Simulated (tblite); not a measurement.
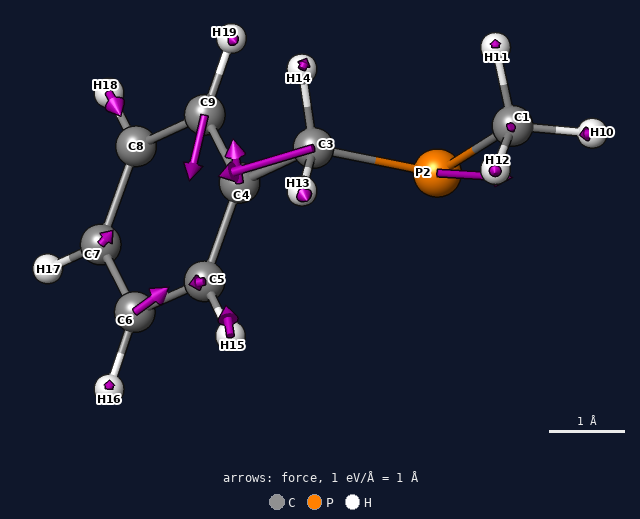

Starting geometry of C$_{8}$H$_{10}$P (charge −1) with the computed forces as purple arrows. Style: ball-and-stick. Shown from a free direction.

Computed with GFN2-xTB geometry optimisation, gas phase in tblite 0.8.0. 

**What follows when this structure is relaxed?**

It isn't relaxed: the largest force vector, on C3, is 1.48 eV/Å. The final displacements follow the starting forces only in part (cosine between the two patterns 0.36). The energy falls by 11.6 kJ/mol in 46 geometry steps. H14 moves most after the best rigid fit: 0.12 Å. Largest moves by element: H 0.12 Å, P 0.11 Å, C 0.08 Å. Some distances before and after: P2–C3 1.847 → 1.908 Å, C3–C4 1.516 → 1.471 Å, C4–C9 1.413 → 1.393 Å, C5–C6 1.401 → 1.382 Å. Among the angles between lasting bonds that change: P2–C3–H14 112.7° → 107.6°, P2–C3–C4 104.3° → 109.2°, P2–C3–H13 111.6° → 107.6°.

The GFN2-xTB geometry optimisation behind this (19 atoms in its input) took 0.69 s of wall time on one thread of Arm Neoverse N1, with a peak memory of 0.18 GiB. The host was shared with other jobs, which can slow a run.
